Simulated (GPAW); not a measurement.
# Run report: CH4GaS, calculation of the molecule and its ions

CH4GaS, multiplicity 2, computed with PBE/real-space grid, UKS, scalar-relativistic datasets (GPAW 26.7.0).

The geometry comes from this level: PBE0-D4/def2-TZVP.

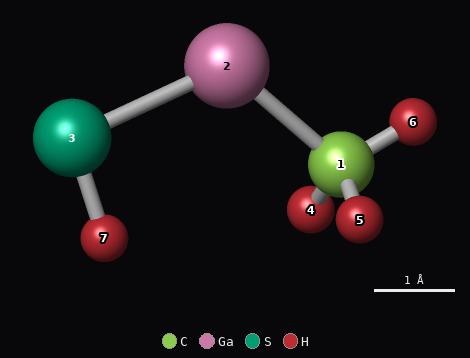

Figure 1. The structure as given in the input (ball-and-stick view, seen at a tilt; atoms are numbered from 1 in the order of the input). Sticks mark near contacts. Bond lengths as drawn: C–Ga 2.00 Å, C–H 1.09 Å, Ga–S 2.24 Å and H–S 1.35 Å.

### Input file (CH4GaS.py)
```python
from ase import Atoms
from gpaw import GPAW

molecule = Atoms('CGaSHHHH',
    positions=[[ -0.760700,   0.655100,  -0.343900],
               [  0.076900,  -0.018700,   1.337900],
               [  1.747300,  -1.497800,   1.144600],
               [ -1.160100,  -0.200800,  -0.893900],
               [  0.016300,   1.134100,  -0.945000],
               [ -1.560200,   1.367200,  -0.145000],
               [  1.701900,  -1.507300,  -0.200600]])
molecule.center(vacuum=4.5)

energies = {}
for name, charge, unpaired in [('neutral', 0, 1), ('oxidised', 1, 0)]:
    molecule.set_initial_magnetic_moments([unpaired / len(molecule)] * len(molecule))
    calculator = GPAW(mode='fd',
                      h=0.25,
                      xc='PBE',
                      charge=charge,
                      occupations={'name': 'fermi-dirac', 'width': 0.01, 'fixmagmom': unpaired > 0},
                      maxiter=100,
                      symmetry='off',
                      txt=f'{name}.txt')
    molecule.calc = calculator
    energies[name] = molecule.get_potential_energy()
    print(f'{name:10} {energies[name]:12.5f} eV')

ip = energies['oxidised'] - energies['neutral']
print(f'Vertical IP             {ip:.3f} eV')
```

Machine: 1 thread of Arm Neoverse V2, 24 GiB of memory available, shared host.

Command:
```bash
python CH4GaS.py > CH4GaS.log
```

### What the program printed
```
neutral       -28.92312 eV
oxidised      -21.30390 eV
Vertical IP             7.619 eV
```

### Results in brief

| quantity | value |
| --- | --- |
| outcome | converged |
| ionisation energy | 7.62 eV |
| wall time | 22 s |
| peak memory | 0.49 GiB |

### Notes

On so coarse a grid the energy depends on the position of the molecule, which gives spurious forces.
